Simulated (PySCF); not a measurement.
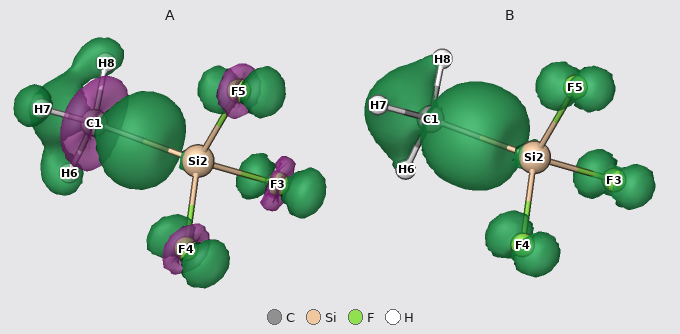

*CH3F3Si, SMILES `C[Si](F)(F)F`. The Fukui function f⁻ from two separate SCF calculations and the density of the HOMO, at ±0.06 e/Å³ (green positive, purple negative).*

PySCF calculation, B3LYP/def2-SVPD, gas phase; geometry: GFN2-xTB. No frequency check shows the geometry to be a minimum.

> Which panel is which, and how good is the frozen-orbital picture?

A is f⁻ (it has negative regions), B the HOMO density. The HOMO lies on C1 (40 %), Si2 (21 %) and F3, F4 and F5 (8 % each); f⁻ (Hirshfeld-condensed) is largest on C1 (0.20), Si2 (0.17) and F3, F4 and F5 (0.12 each); the vertical ionisation energy is 13.19 eV (the stability of the cation's solution wasn't checked). Relaxation shifts 24 % of the electron between atoms. The orbital energy is −10.52 eV.

Run time: the PySCF run behind this (8 atoms in its input) took 45 s (wall time) on one thread of Arm Neoverse V1. The host was shared, so the time is rough.
